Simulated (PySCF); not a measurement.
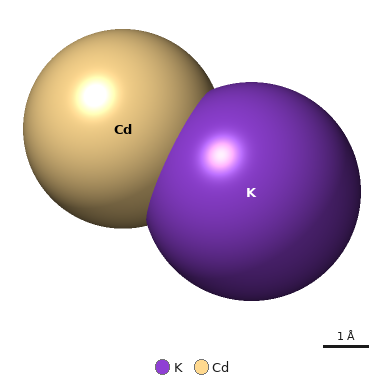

A diatomic species, drawn at its CCSD/STO-3G (ROHF) bond length. State: neutral, doublet. Singly occupied orbitals: σ↑. Program: PySCF 2.14.0; non-relativistic.

Give the equilibrium distance, the harmonic wavenumber and the dissociation energy to ground-configuration atoms with CCSD(T)/STO-3G (ROHF); CCSD/STO-3G (ROHF); HF/STO-3G (ROHF); LC-wPBE/STO-3G (UKS); LDA/STO-3G (UKS); M06/STO-3G (UKS); MP2/STO-3G (ROHF); PBE/STO-3G (UKS); PBE0/STO-3G (UKS).

The species is CdK.

```
                level  r_e (Å)  ω_e (cm⁻¹)  D_e (eV)
CCSD(T)/STO-3G (ROHF)    3.249         135      0.52
   CCSD/STO-3G (ROHF)    3.254         134      0.51
     HF/STO-3G (ROHF)    3.318         129      0.49
 LC-wPBE/STO-3G (UKS)    3.086         167      0.89
     LDA/STO-3G (UKS)    2.961         177      1.42
     M06/STO-3G (UKS)    3.021         165      1.05
    MP2/STO-3G (ROHF)    3.258         135      0.54
     PBE/STO-3G (UKS)    3.040         167      1.22
    PBE0/STO-3G (UKS)    3.087         163      0.99
```
